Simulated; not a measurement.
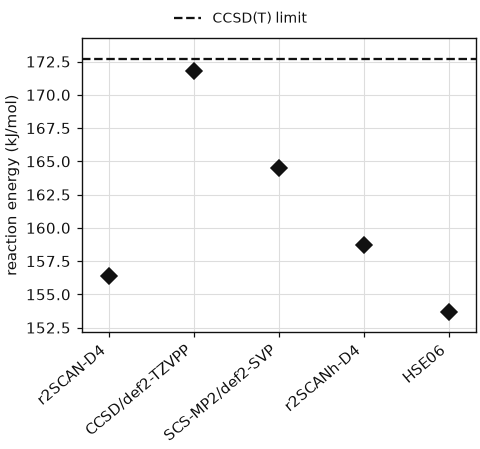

Electronic reaction energy of CH₄ClFOSi (C[Si](O)(F)Cl) + C₂H₇NS (CC(N)S) → C₂H₇ClOSi (C[Si](C)(O)Cl) + CH₄FNS (NC(F)S) (SMILES in brackets) at several levels (functionals in def2-TZVPP unless a basis is named), isolated molecules at PBE0-D4 triple-zeta geometries, minima by their frequencies, no zero-point or thermal terms. The line is frozen-core CCSD(T) at the basis limit (MP2 extrapolated from triple and quadruple zeta, plus CCSD(T) less MP2 in a smaller set). No dispersion term is added to HSE06. The distance of CCSD/def2-TZVPP and SCS-MP2/def2-SVP to the limit includes basis error.

### What do zero-point energy and temperature add?

Zero-point change −5.8 kJ/mol; at 298.15 K and 1 bar the CCSD(T) limit plus thermal terms gives an enthalpy of reaction of 168.3 and a free energy of 165.0 kJ/mol (harmonic PBE0-D4 modes, ideal gas).

### Which level comes closest to the line (CCSD(T) limit), and which misses most?

Closest CCSD/def2-TZVPP (171.8 kJ/mol), against 172.7 kJ/mol; farthest HSE06 (153.7 kJ/mol).
